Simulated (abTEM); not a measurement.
# Simulated microscope pictures of NaHg₂ along [100]

NaHg₂ in the hexagonal space group P6/mmm; a = 5.121 Å and c = 3.403 Å. Multislice simulation (abTEM) with 200 keV electrons focused to a probe of 21 mrad half-angle, through 20 Å of crystal along [100], averaged over 2 snapshots of vibrating atoms. The potential is that of free atoms plus the change by bonding from a PBE density from GPAW (a 450 eV cutoff and 5 × 5 × 7 k-points). The annular bright-field detector collects from 10 to 21 mrad. Columns that are equal by symmetry are averaged.

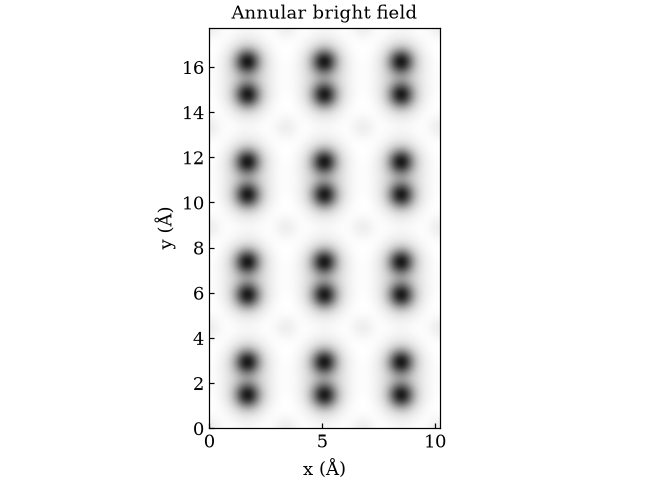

In the annular bright field atoms are dark: the Hg column lies about 48 % under the open gap and Na about 3 %.

The run says nothing on whether this crystal structure is the stable one.

Cost of the run (abTEM, STEM image, NaHg2): 19 s of wall time on 1 thread of Arm Neoverse V2, shared host.
